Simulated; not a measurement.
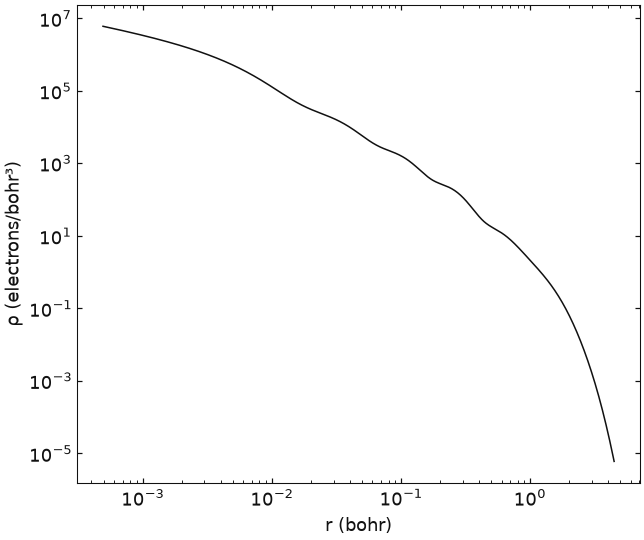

No⁴⁺ (Z = 102, 98 electrons); electrons: [Rn] 5f12 (5f5/2: 6, 5f7/2: 6). Theory: Dirac Kohn-Sham, BLYP, spin-unpolarised, spherical densities, point nucleus (computed with the in-house radial solver).

```
Z 102
configuration [Rn] 5f12 7s0 6d0
relativity Dirac
functional b88,lyp
spin unpolarised
j_filling energy
nucleus point
c 137.035999084
```

Launched within a batch that task.json describes:
```bash
python run_ks.py task.json out
```

The plot shows the electron density ρ(r) on a logarithmic scale.

### Read the plot.

The density falls from 6.0×10⁶ electrons/bohr³ at the inner end (r = 0.00049 bohr) to 0.001 at r = 3.13 bohr, a common measure of the size of an atom or ion. The steps in the slope mark the shells; the radial density has its minima at 0.015, 0.063 and 0.18 bohr.

The run behind this took 0.28 s of wall time on one thread (processor not recorded).
